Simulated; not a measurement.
**CsPbCl3 (model cell, started as cubic perovskite with Pb in the octahedra): following an unstable mode**

Wanted: the energy along a soft mode of CsPbCl3 (model cell, started as cubic perovskite with Pb in the octahedra) and the structure at the end.

Main program and level: unnamed code; DFT PBEsol, scalar-relativistic, plane waves, PAW; PAW set soft_1.

## Step 1: The structure

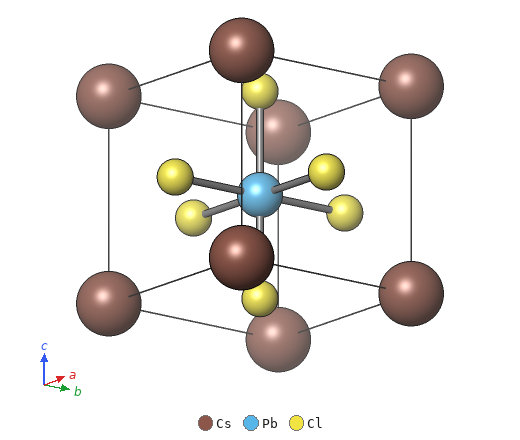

Start, viewed from a free direction; caesium brown, lead blue, chlorine yellow. Some periodic images of atoms are drawn too.

As a file:

```cif
data_structure
_symmetry_space_group_name_H-M 'Pm-3m'
_symmetry_Int_Tables_number 221
_cell_length_a 5.6186
_cell_length_b 5.6186
_cell_length_c 5.6186
_cell_angle_alpha 90.000
_cell_angle_beta 90.000
_cell_angle_gamma 90.000
_cell_volume 177.37
loop_
_atom_site_label
_atom_site_type_symbol
_atom_site_symmetry_multiplicity
_atom_site_Wyckoff_symbol
_atom_site_fract_x
_atom_site_fract_y
_atom_site_fract_z
_atom_site_occupancy
Cs1 Cs 1 a 0.00000 0.00000 0.00000 1
Pb1 Pb 1 b 0.50000 0.50000 0.50000 1
Cl1 Cl 3 c 0.50000 0.50000 0.00000 1
```

## Step 2: The dispersion

The cell comes from relaxations at this level that are not shown. Stability and thermal properties need the whole zone. Linear response on a 2×2×2 q mesh gives force constants as far as a supercell of that size would, and the tensors from the zone-centre run are typed in so that the long-range dipole term is interpolated apart.

The input, input.yaml:

```yaml
crystal:
  lattice:
    - [5.6185982474, 0.0, 0.0]
    - [0.0, 5.6185982474, 0.0]
    - [0.0, 0.0, 5.6185982474]
  atoms:
    - { symbol: Cs, position: [0.0, 0.0, 0.0] }
    - { symbol: Pb, position: [0.5, 0.5, 0.5] }
    - { symbol: Cl, position: [0.5, 0.5, 0.0] }
    - { symbol: Cl, position: [0.5, 0.0, 0.5] }
    - { symbol: Cl, position: [0.0, 0.5, 0.5] }
kpoints:
  mp_grid: { grid: [8, 8, 8] }
hamiltonian:
  xc: pbesol
  pseudopotentials: { kind: paw, paw: { folder: soft_1 }, xc_functional: pbe }
scf:
  occupations: { method: fixed }
output:
  eigenvalues: true
phonons:
  method: dfpt
  qmesh: [2, 2, 2]
  temperatures: { t_max: 1000, t_step: 50 }
  qpath:
    path:
      - [[0.0, 0.0, 0.0], [0.0, 0.5, 0.0], [0.5, 0.5, 0.0], [0.0, 0.0, 0.0], [0.5, 0.5, 0.5], [0.0, 0.5, 0.0]]
      - [[0.5, 0.5, 0.5], [0.5, 0.5, 0.0]]
    npoints: 10
  non_analytic_term:
    high_frequency_dielectric_tensor: [[4.0394, 0.0, 0.0], [0.0, 4.0394, 0.0], [0.0, 0.0, 4.0394]]
    born_effective_charges:
      - { species: Cs, tensor: [[1.3222, 0.0, 0.0], [0.0, 1.3222, 0.0], [0.0, 0.0, 1.3222]] }
      - { species: Pb, tensor: [[3.9497, 0.0, 0.0], [0.0, 3.9497, 0.0], [0.0, 0.0, 3.9497]] }
      - { species: Cl, tensor: [[-0.7258, 0.0, 0.0], [0.0, -0.7258, 0.0], [0.0, 0.0, -3.8203]] }
      - { species: Cl, tensor: [[-0.7258, 0.0, 0.0], [0.0, -3.8203, 0.0], [0.0, 0.0, -0.7258]] }
      - { species: Cl, tensor: [[-3.8203, 0.0, 0.0], [0.0, -0.7258, 0.0], [0.0, 0.0, -0.7258]] }
    source: "zone-centre run at this cell"
```

Run with:

```console
> dft run input.yaml --threads 4 --pin off --max-ram 16384MiB --backend cpu --events-out ev --progress --plain --runs-dir out
```

Numbers of over 12 decimals in the logs are rounded to 6 here.

Log:

```text
Engine: dft, x86_64-unknown-linux-gnu
Pseudopotentials: kind: paw
Pseudopotential: Cs, paw, valence charge 9, recommended cutoff 420 eV (normal), soft_1/Cs.paw
Pseudopotential: Pb, paw, valence charge 14, recommended cutoff 420 eV (normal), soft_1/Pb.paw
Pseudopotential: Cl, paw, valence charge 7, recommended cutoff 420 eV (normal), soft_1/Cl.paw
Functional definition: PBEsol
  exchange = pbesol_x
  correlation = pbesol_c
Crystal: 5 atoms, lattice volume = 177.372 Å³
Basis set: ecut = 420 eV, 3431 PW (Γ), exchange–correlation on 80×80×80 points (8 copies of the dense FFT grid, shifted against one another)
Bands: 27, of which v1, the nominal top of the filled ones, is band 22 counted from 1 (21 counted from 0)
Symmetry: 48 space group operations
k-points: 35 of 512
Non-local potential: Cs, projectors of the file, l = 0: 3, l = 1: 2, l = 2: 2, l = 3: 2
Non-local potential: Pb, projectors of the file, l = 0: 2, l = 1: 2, l = 2: 2, l = 3: 1
Non-local potential: Cl, projectors of the file, l = 0: 2, l = 1: 2, l = 2: 1
PAW form: soft (Blöchl's): semilocal exchange-correlation on the pseudo side does not see the compensation charge
PAW frozen core: Cs, regenerated for the run's functional, and the local potential with it (the file was generated under x = pbe(κ = 0.804, μ = 0.219515), c = pbe(β = 0.066725))
PAW frozen core: Pb, regenerated for the run's functional, and the local potential with it (the file was generated under x = pbe(κ = 0.804, μ = 0.219515), c = pbe(β = 0.066725))
PAW frozen core: Cl, regenerated for the run's functional, and the local potential with it (the file was generated under x = pbe(κ = 0.804, μ = 0.219515), c = pbe(β = 0.066725))
PAW one-centre angular grid: Cs, 194 points (default); XC on 64 Gauss nodes
PAW one-centre angular grid: Pb, 590 points (default); XC on 64 Gauss nodes
PAW one-centre angular grid: Cl, 110 points (default); XC on 64 Gauss nodes
Initial density: superposition of atomic densities (chi_scale 0.1, normalization cell, long waves kept (reshape's long-wave potential 0.01 eV rms))
Initial wavefunctions: pseudopotential atomic-orbital guess
Functional: x = pbesol(κ = 0.804, μ = 0.123457), c = pbesol(β = 0.046)
SCF iter   1: F=—  HF=-20534.057201 eV  |F-HF|=—  |Δ(HF+E_count)|=         —  Δρ=2.39e-2  dr2=2.20e0  ethr=3.10e-3  ⟨swp⟩=5.0  Hψ=3962  notcnv=0  defer=61
preconditioner: auto → Resta (q_TF=auto, 2.163 Å⁻¹)  ε∞=3.0  [insulator: Δε(μ)=1.495 eV  Ē_g=12.630 eV  n_scr=26 (ndim 8)  ℏωp=18.1 eV  f_vac=0.014  ε∞_Penn≈3.0]
SCF iter   2: F=—  HF=-20533.316918 eV  |F-HF|=—  |Δ(HF+E_count)|=   7.40e-1  Δρ=1.08e-2  dr2=6.67e-1  ethr=3.10e-3  ⟨swp⟩=3.6  Hψ=2171  notcnv=0  defer=73
SCF iter   3: F=—  HF=-20532.999047 eV  |F-HF|=—  |Δ(HF+E_count)|=   3.18e-1  Δρ=3.19e-3  dr2=5.25e-2  ethr=1.52e-3  ⟨swp⟩=3.7  Hψ=2133  notcnv=0  defer=94
SCF iter   4: F=—  HF=-20532.980834 eV  |F-HF|=—  |Δ(HF+E_count)|=   1.82e-2  Δρ=1.15e-3  dr2=3.29e-3  ethr=1.19e-4  ⟨swp⟩=3.0  Hψ=1796  notcnv=0  defer=96
SCF iter   5: F=—  HF=-20532.981999 eV  |F-HF|=—  |Δ(HF+E_count)|=   1.16e-3  Δρ=1.96e-4  dr2=7.29e-5  ethr=7.47e-6  ⟨swp⟩=3.0  Hψ=1543  notcnv=0  defer=102
SCF iter   6: F=—  HF=-20532.982107 eV  |F-HF|=—  |Δ(HF+E_count)|=   1.09e-4  Δρ=2.56e-5  dr2=1.20e-6  ethr=1.66e-7  ⟨swp⟩=2.0  Hψ=1694  notcnv=0  defer=102
SCF iter   7: F=—  HF=-20532.982114 eV  |F-HF|=—  |Δ(HF+E_count)|=   6.86e-6  Δρ=6.97e-6  dr2=6.27e-8  ethr=2.74e-9  ⟨swp⟩=2.0  Hψ=1678  notcnv=0  defer=94
SCF iter   8: F=—  HF=-20532.982114 eV  |F-HF|=—  |Δ(HF+E_count)|=   3.22e-8  Δρ=1.34e-6  dr2=2.72e-9  ethr=1.43e-10  ⟨swp⟩=2.0  Hψ=1645  notcnv=0  defer=94
SCF iter   9: F=—  HF=-20532.982114 eV  |F-HF|=—  |Δ(HF+E_count)|=   2.33e-9  Δρ=2.31e-7  dr2=9.78e-11  ethr=6.17e-12  ⟨swp⟩=2.0  Hψ=1645  notcnv=0  defer=94
SCF iter  10: F=-20532.982114 eV  HF=-20532.982114 eV  |F-HF|=2.55e-11  |Δ(HF+E_count)|=  2.11e-10  Δρ=4.12e-8  dr2=5.17e-12  ethr=1.00e-12  ⟨swp⟩=16.4  Hψ=7241  notcnv=0
SCF 1 converged in 10 iterations: F = -20532.982114 eV  dr2 = 5.17e-12
  greatest PAW one-centre occupation: 0.982 electrons in one spin orbital (limit 2), on the Pb atom at site 1 (counted from 0), in its partial waves of l = 2
NSCF: frozen V_eff on 35 k-points
NSCF: frozen V_eff on 125 k-points
DFPT response loops at q = (0, 0, 0) (fractional): preconditioner auto → Resta (q_TF=auto, 2.163 Å⁻¹)  ε∞=5.7 (no band partly filled); β = 1.00, the filter's whole step (`scf.mixing.beta` (0.50) is not read by the response loops at its default; to damp them type it under 1.00, their step now; it binds the ground state too); Broyden in place of MSR1
NSCF: frozen V_eff on 250 k-points
DFPT response loops at q = (0, 0, -0.5) (fractional): mixed as the last ones told, above
NSCF: frozen V_eff on 250 k-points
DFPT response loops at q = (0, -0.5, -0.5) (fractional): mixed as the last ones told, above
NSCF: frozen V_eff on 250 k-points
DFPT response loops at q = (-0.5, -0.5, -0.5) (fractional): mixed as the last ones told, above
SCF converged after 10 iterations
Free energy (F): -20532.982114 eV
Harris-Foulkes:  -20532.982114 eV  (|F-HF|=2.55e-11)
Internal energy: -20532.982114 eV  (E = F + TS)
E sigma→0 (E₀):  -20532.982114 eV
Fermi energy:    3.940559 eV
--- Per-component energies (eV) ---
  E_band       = -238.652898
  E_kinetic    = 892.668209
  E_local      = -2617.023994  (includes V_loc(G=0)·N_el)
  E_nonlocal   = 426.043314
  E_hartree    = 983.298435
  E_xc         = -702.548403
  E_vxc        = -624.675616  (∫ρ·V_xc dr)
  E_paw        = -17141.422938  (= ΣΔE_a)
  E_vpaw       = -282.261974  (= ΣTr[D̂ρ^β])
  E_aug_tail   = 0.000328  (compensation charges beyond the density's cutoff)
  E_ewald      = -2374.438696
  E_core_change = 0.441631  (= ΣΔE_core)
  E_smearing   = -0.000000  (= −TS)
  E_closure    = -0.000000  (closes the sum)
  Σ components = -20532.982114   (vs F -20532.982114, Δ=0.00e0)
--- Band table (eV; the first three rows and the last of 35) ---
  k-point 0: bands = [... 18 lower, 1.3642, 1.4696, 1.4696, 1.4696, 7.1923, 8.2007, 8.2007, 9.0865, ... 1 higher]
  k-point 1: bands = [... 18 lower, 1.3494, 1.4534, 1.4534, 1.4674, 7.3426, 8.3047, 8.3130, 9.1338, ... 1 higher]
  k-point 2: bands = [... 18 lower, 1.3134, 1.4147, 1.4147, 1.5543, 7.6991, 8.5059, 8.6088, 8.7309, ... 1 higher]
  k-point 34: bands = [... 18 lower, 1.7944, 1.7944, 1.7944, 3.9406, 5.7841, 5.7841, 5.7841, 8.9588, ... 1 higher]
--- Phonons (Γ-DFPT): 4 representative perturbations + reference (Σ response iterations 14) ---
  ASR residual: 1.149e-4 → 0.000e0 eV/Å²; symmetrization residual: 3.492e-5 eV/Å²
  ASR residual per site (eV/Å²): 1.44e-5 2.13e-5 1.15e-4 1.15e-4 1.15e-4
  Γ frequencies (cm⁻¹): -21.57 -21.57 -21.57 0.00 0.00 0.00 20.39 20.39 20.39 51.82 51.82 51.82 136.05 136.05 136.05
--- Phonons (arbitrary-q DFPT): 4 irreducible q on the 2×2×2 mesh ---
  q = [0.0000, 0.0000, 0.0000] (star 1, of the zone-centre solve; hermiticity 2.84e-5, symmetrization 1.04e-11): -21.57 -21.57 -21.57 -0.00 0.00 0.00 20.39 20.39 20.39 51.82 51.82 51.82 136.05 136.05 136.05
  q = [0.0000, 0.0000, -0.5000] (star 3, 9 solved perturbations in 975 linear systems a pass and spin channel, the states on 125 of 512 k-point pairs; hermiticity 7.17e-6, symmetrization 4.23e-13): -13.35 -13.35 10.54 10.54 35.26 38.59 42.97 42.97 43.87 43.87 52.08 110.89 136.26 136.26 248.00
  q = [0.0000, -0.5000, -0.5000] (star 3, 9 solved perturbations in 975 linear systems a pass and spin channel, the states on 125 of 512 k-point pairs; hermiticity 5.62e-6, symmetrization 2.50e-13): -47.49 -20.61 -20.61 7.80 34.70 41.37 41.37 45.25 45.25 87.55 102.60 102.60 136.35 220.71 256.77
  q = [-0.5000, -0.5000, -0.5000] (star 1, 4 solved perturbations in 350 linear systems a pass and spin channel, the states on 125 of 512 k-point pairs; hermiticity 7.22e-7, symmetrization 8.24e-12): -47.94 -47.94 -47.94 -11.76 -11.76 -11.76 80.88 80.88 80.88 98.47 98.47 98.47 220.43 220.43 262.77
  sum rule: each row above includes the acoustic sum rule's correction from the zone centre's row sums; it moved no ω² by more than (0.94 cm⁻¹)²
  mesh force constants: q→R imaginary residual 6.58e-18; ASR residual 1.149e-4 → 0.000e0 eV/Å²; symmetrization residual 7.994e-15 eV/Å²
  interpolated dispersion: 63 rows × 15 modes
  density of states and harmonic sums: on the 12×12×12 q-mesh, interpolated from the force constants of a 2×2×2 supercell (with the dipole–dipole term of supplied tensors)
  largest difference from the sums on the solved wave vectors: F 4.76e-2 eV, S 5.11e-5 and C_V 1.74e-5 eV/K
  zero-point energy: 0.064371 eV/cell   skipped modes (ω ≤ 0): 291, of them read as no rigid motion or as one in doubt: 288 (3.414e0 modes/cell left out, lowest -47.94 cm⁻¹)   left out of the sums: 2.28e-1 of the cell's modes: C_V's classical limit lies that fraction below 3 k_B per atom; for a crystal, a wire or a layer, F and S can be off by more, and a phonons.interpolated_qmesh denser along its periods is the remedy for the sampling
```

The job ended after 5.5 min (4 threads of Intel Xeon Platinum 8375C at 2.90GHz (Ice Lake), shared host; peak memory 1.8 GiB).

Reading the cycles: dr2 is the Hartree energy of the density residual (eV), the measure of convergence; HF is the Harris–Foulkes estimate of the energy, which meets the free energy F at convergence.

Numbers from this step:

* gap on the k-mesh: 1.844 eV
* volume per atom: 35.47 Å³
* sum-rule residual before enforcement: 1.15e-4 eV/Å²
* lowest frequency on the path: -47.94 cm⁻¹
* point group: m-3m
* highest frequency on the path or at a solved wavevector: 262.8 cm⁻¹
* highest optical mode at the zone centre (no LO-TO term): 136.1 cm⁻¹
* lowest optical zone-centre mode: -21.57 cm⁻¹
* lowest mode on the q mesh (acoustic modes at Γ apart): -47.94 cm⁻¹

Frequencies (cm⁻¹) solved at each irreducible wavevector; negative means imaginary. Frequencies by wavevector, by row:

| q in reciprocal lattice units | star | mode 1 | mode 2 | mode 3 | mode 4 | mode 13 | mode 14 | mode 15 |
| --- | --- | --- | --- | --- | --- | --- | --- | --- |
| 0 0 0 | 1 | -21.6 | -21.6 | -21.6 | 0 | 136.1 | 136.1 | 136.1 |
| 0 0 -0.5 | 3 | -13.3 | -13.3 | 10.5 | 10.5 | 136.3 | 136.3 | 248 |
| 0 -0.5 -0.5 | 3 | -47.5 | -20.6 | -20.6 | 7.8 | 136.3 | 220.7 | 256.8 |
| -0.5 -0.5 -0.5 | 1 | -47.9 | -47.9 | -47.9 | -11.8 | 220.4 | 220.4 | 262.8 |

Interpolated from a 2×2×2 q mesh, with the LO-TO term (at Γ the limit along the path; where Γ stands inside the path, tables give the limit on arrival). Phonon branches along the path, in cm⁻¹:

| point | branch 1 | branch 2 | branch 3 | branch 4 | branch 12 | branch 13 | branch 14 | branch 15 |
| --- | --- | --- | --- | --- | --- | --- | --- | --- |
| Γ | -22 | -22 | 0 | 0 | 56 | 136 | 136 | 232 |
| X | -13 | -13 | 10 | 10 | 111 | 136 | 136 | 248 |
| M | -48 | -21 | -21 | 8 | 103 | 136 | 221 | 257 |
| Γ | -22 | -22 | 0 | 0 | 56 | 136 | 136 | 232 |
| R | -48 | -48 | -48 | -12 | 98 | 220 | 220 | 263 |
| X | -13 | -13 | 10 | 10 | 111 | 136 | 136 | 248 |
| jump to R | -48 | -48 | -48 | -12 | 98 | 220 | 220 | 263 |
| M | -48 | -21 | -21 | 8 | 103 | 136 | 221 | 257 |

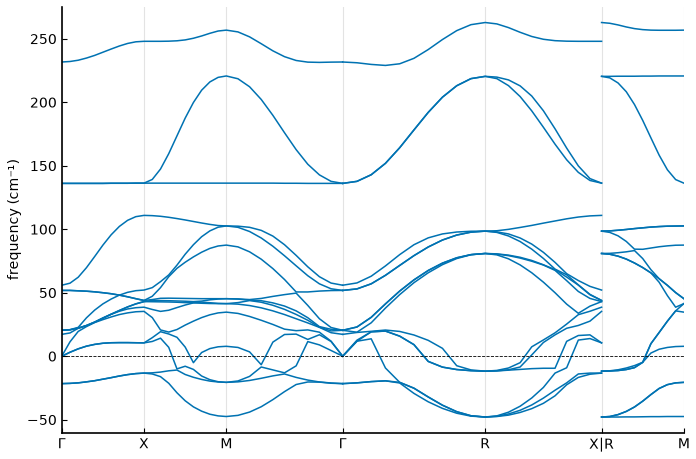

Phonon branches along the path.

Symmetry leaves 4 wavevectors to solve. The lowest mode among them, the acoustic zeros apart, lies at q = (-0.5, -0.5, -0.5) and is imaginary, 47.9i cm⁻¹, so the energy falls along it.

## Step 3: The mode frozen in, largest atomic shift 0 Å

The mode followed lies at q = (-0.5, -0.5, -0.5) with frequency 47.9i cm⁻¹ and is 3-fold degenerate, the softest among the wavevectors solved. At small amplitude the distorted cell has space group no. 140 by a symmetry search on the positions. The undistorted cell that holds it gives the zero of energy on the same k mesh.

System of this step: CsPbCl3 (model cell, started as cubic perovskite with Pb in the octahedra). The structure is cubic, space group Pm-3m (No. 221). Conventional cell: a = 5.619 Å, b = 5.619 Å, c = 5.619 Å, α = 90.00°, β = 90.00°, γ = 90.00°. Nearest to Cs lie 12 Cl at 3.97 Å. Nearest to Pb lie 6 Cl at 2.81 Å. Cl has 2 Pb at 2.81 Å and 4 Cs at 3.97 Å nearest. Farther neighbours and most contacts between anions are not listed.

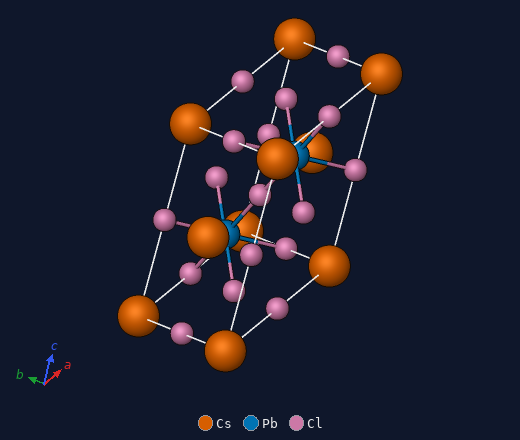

The cell of this step (caesium orange, lead blue, chlorine pink). Some periodic images of atoms are drawn too.

The input, input.yaml:

```yaml
crystal:
  lattice:
    - [5.6185982474, 5.6185982474, 0.0]
    - [5.6185982474, 0.0, 5.6185982474]
    - [5.6185982474, 0.0, -5.6185982474]
  atoms:
    - { symbol: Cs, position: [0.0, 0.0, 0.0] }
    - { symbol: Cs, position: [0.0, 0.5, 0.5] }
    - { symbol: Pb, position: [0.5, 0.25, 0.75] }
    - { symbol: Pb, position: [0.5, 0.75, 0.25] }
    - { symbol: Cl, position: [0.5, 0.0, 0.0] }
    - { symbol: Cl, position: [0.5, 0.5, 0.5] }
    - { symbol: Cl, position: [0.0, 0.5, 0.0] }
    - { symbol: Cl, position: [0.0, 0.0, 0.5] }
    - { symbol: Cl, position: [0.5, 0.0, 0.5] }
    - { symbol: Cl, position: [0.5, 0.5, 0.0] }
kpoints:
  mp_grid: { grid: [6, 6, 6] }
hamiltonian:
  xc: pbesol
  pseudopotentials: { kind: paw, paw: { folder: soft_1 }, xc_functional: pbe }
scf:
  occupations: { method: gaussian, width: 0.02 }
output:
  forces: true
  stress: true
  eigenvalues: true
```

Log:

```text
[...]
Crystal: 10 atoms, lattice volume = 354.743 Å³
Basis set: ecut = 420 eV, 6879 PW (Γ), exchange–correlation on 108×108×108 points (8 copies of the dense FFT grid, shifted against one another)
Bands: 54, of which v1, the nominal top of the filled ones, is band 44 counted from 1 (43 counted from 0)
Symmetry: 96 space group operations
[...]
k-points: 16 of 216
[...]
k-point 0: bands = [... 40 lower, 1.7943, 1.7943, 1.7943, 3.9405, 5.7842, 5.7842, 5.7842, 7.1923, ... 4 higher]
  k-point 1: bands = [... 40 lower, 1.7346, 1.7346, 1.7629, 3.4862, 6.0849, 6.0849, 6.2270, 7.3887, ... 4 higher]
  k-point 2: bands = [... 40 lower, 1.6364, 1.6364, 1.6793, 2.6486, 6.8335, 6.8335, 7.0554, 7.8370, ... 4 higher]
  k-point 15: bands = [... 40 lower, 1.4884, 1.6985, 2.3674, 2.7294, 6.4991, 6.7520, 7.2237, 8.5884, ... 4 higher]
[key lines of the parts left out:]
SCF converged after 8 iterations
Free energy (F): -41065.964605 eV
Fermi energy:    4.862208 eV
P = ⅓ Tr σ = -0.0092 GPa (-0.092 kbar)
```

It took 6.8 s on 4 threads; peak memory 0.94 GiB.

Numbers from this step:

* pressure: -0.009153 GPa
* energy from the undistorted cell: 0 meV/atom

At this level the gap is 1.84 eV on the k-mesh of the self-consistent run, which can miss the band edges.

## Step 4: The mode frozen in, largest atomic shift 0.6 Å

The atoms are moved along the unstable eigenvector, the largest shift by 0.6 Å, with the cell fixed.

input.yaml, the sections that differ from step 3:

```yaml
crystal:
  lattice:
    - [5.6185982474, 5.6185982474, 0.0]
    - [5.6185982474, 0.0, 5.6185982474]
    - [5.6185982474, 0.0, -5.6185982474]
  atoms:
    - { symbol: Cs, position: [0.0, 0.0, 0.0] }
    - { symbol: Cs, position: [0.0, 0.5, 0.5] }
    - { symbol: Pb, position: [0.5, 0.25, 0.75] }
    - { symbol: Pb, position: [0.5, 0.75, 0.25] }
    - { symbol: Cl, position: [0.5, -0.0533941006, -0.0533941006] }
    - { symbol: Cl, position: [0.5, 0.5533941006, 0.5533941006] }
    - { symbol: Cl, position: [0.0, 0.5, 0.0] }
    - { symbol: Cl, position: [0.0, 0.0, 0.5] }
    - { symbol: Cl, position: [0.5, 0.0533941006, 0.4466058994] }
    - { symbol: Cl, position: [0.5, 0.4466058994, 0.0533941006] }
# kpoints, hamiltonian, scf, output: as in step 3
```

Log:

```text
[...]
Crystal: 10 atoms, lattice volume = 354.743 Å³
Basis set: ecut = 420 eV, 6879 PW (Γ), exchange–correlation on 108×108×108 points (8 copies of the dense FFT grid, shifted against one another)
Bands: 54, of which v1, the nominal top of the filled ones, is band 44 counted from 1 (43 counted from 0)
Symmetry: 16 space group operations
[...]
k-points: 30 of 216
[...]
k-point 0: bands = [... 40 lower, 1.6479, 1.6690, 1.6690, 3.5260, 5.7377, 5.7595, 5.7595, 7.3529, ... 4 higher]
  k-point 1: bands = [... 40 lower, 1.6264, 1.6416, 1.6908, 3.1719, 5.9826, 6.0119, 6.1084, 7.5386, ... 4 higher]
  k-point 2: bands = [... 40 lower, 1.5584, 1.5759, 1.7361, 2.4842, 6.5742, 6.6655, 6.8588, 7.8880, ... 4 higher]
  k-point 29: bands = [... 40 lower, 1.4493, 1.6347, 2.2813, 2.7280, 6.2226, 6.2226, 6.6183, 8.5283, ... 4 higher]
[key lines of the parts left out:]
SCF converged after 8 iterations
Free energy (F): -41066.067518 eV
Fermi energy:    4.631856 eV
P = ⅓ Tr σ = -0.4901 GPa (-4.901 kbar)
```

Elapsed: 14 s, on 4 threads; peak memory 1 GiB.

This step gave:

* pressure: -0.4901 GPa
* gap on the k-mesh: 2.212 eV
* energy from the undistorted cell: -10.29 meV/atom

The energy, extrapolated to zero smearing, is -10.29 meV/atom against the undistorted cell.

The run ends at a pressure of -0.49 GPa, with forces up to 0.0017 eV/Å.

(Continued in part 2 of 3.)

[Logs are printed without paths, hosts, clocks, repeated set-up lines and the standing remarks that a program may print on its own settings, such as how far it seeks lower states.]

[Hosts, paths, dates, database ids (printed as entryN), source tags and the programs' standing remarks are cut or masked in the printed files.]
